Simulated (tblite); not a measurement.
Run report: ReO3F, polarizability calculation

System: ReO3F.
Method: GFN2-xTB, R-SCC (tblite 0.8.0).

The geometry comes from this level: GFN2-xTB.

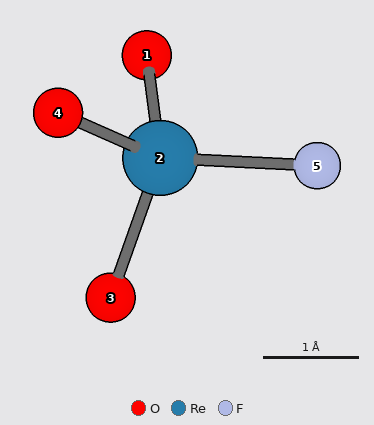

*The input geometry (ball-and-stick view, seen at a tilt; atoms are numbered from 1 in the order of the input). Sticks mark near contacts.*

Bond lengths as drawn: F–Re 1.77 Å and O–Re 1.66 Å.

Input file (run.py)
```python
"""GFN2-xTB finite-field polarizability"""
import json
import numpy as np
from tblite.interface import Calculator
from tblite.library import ffi
from tblite.interface import symbols_to_numbers

symbols = list(map(str, np.loadtxt("molecule.xyz", skiprows=2, usecols=0, dtype=str, ndmin=1)))
numbers = np.array(symbols_to_numbers(symbols))
positions = np.loadtxt("molecule.xyz", skiprows=2, usecols=(1, 2, 3), ndmin=2) / 0.5291772

def dipole(field):
    calc = Calculator("GFN2-xTB", numbers, positions, charge=0, uhf=0)
    calc.set("verbosity", 0)
    calc.set("accuracy", 0.01)
    calc.add("electric-field", ffi.new("double[3]", list(field)))
    return calc.singlepoint()

F = 0.001  # field step, atomic units
result = dipole([0.0, 0.0, 0.0])
alpha = np.array([(dipole(F * v).get('dipole') - dipole(-F * v).get('dipole')) / (2 * F) for v in np.eye(3)])
print(f"E = {result.get('energy'):.8f} Eh")
print("polarizability tensor (bohr^3)")
for row in alpha:
    print("".join(f"{v:12.4f}" for v in row))
w = np.linalg.eigvalsh((alpha + alpha.T) / 2)
print("principal values", np.round(w, 3), " isotropic %.3f" % w.mean())
out = {k: np.asarray(result.get(k)).tolist() for k in ("energy", "gradient", "charges", "dipole", "orbital-energies", "orbital-occupations")}
out.update(symbols=symbols, positions=(positions * 0.529177210903).tolist(), alpha=alpha.tolist())
json.dump(out, open("results.json", "w"))
```

File molecule.xyz
```
5
start geometry
O     -0.336960    -0.164890     1.610460
Re    -0.001610     0.017380    -0.005370
O     -1.036640    -0.984940    -0.830480
O      1.533700    -0.565560    -0.249480
F     -0.158490     1.698010    -0.525120
```

Hardware: 1 thread of Intel Xeon @ 2.50GHz (Skylake/Cascade Lake), 189 GiB of memory available, shared host.

Run as:
```bash
python run.py
```

Log
```
E = -20.16059355 Eh
polarizability tensor (bohr^3)
     30.0130      0.0098     -0.0009
      0.0099     29.9083      0.0326
     -0.0010      0.0328     30.0043
principal values [29.897 30.012 30.016]  isotropic 29.975
```

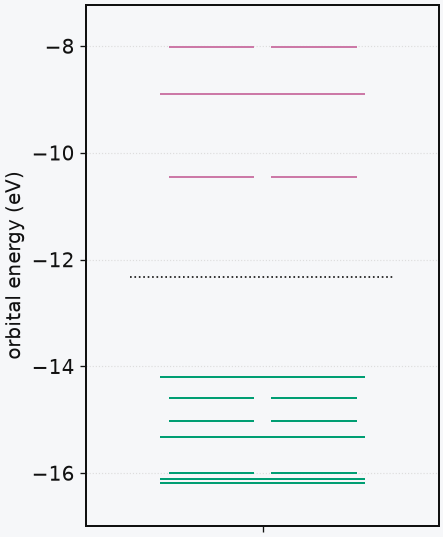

*Orbital energies near the frontier; the dotted line parts filled from empty levels, and levels within 0.02 eV of each other stand side by side.*

Highest filled −14.20 eV, lowest empty −10.45 eV, 3.75 eV apart.

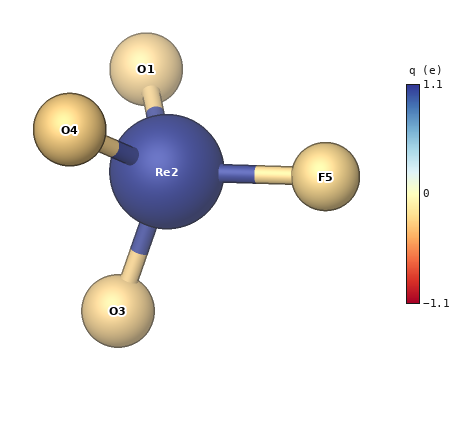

*Mulliken charges, as the colour of each atom (ball-and-stick view, seen at a tilt; atoms are numbered from 1 in the order of the input).*

By element: O −0.27, Re +1.06 and F −0.24 e.

Results in brief

| quantity | value |
| --- | --- |
| outcome | converged |
| total energy | −20.160594 hartree |
| basis functions | 25 |
| largest force | 0.004 eV/Å |
| HOMO | −14.20 eV |
| LUMO | −10.45 eV |
| dipole moment | 3.09 D |
| wall time | 0.87 s |
| peak memory | 0.067 GiB |
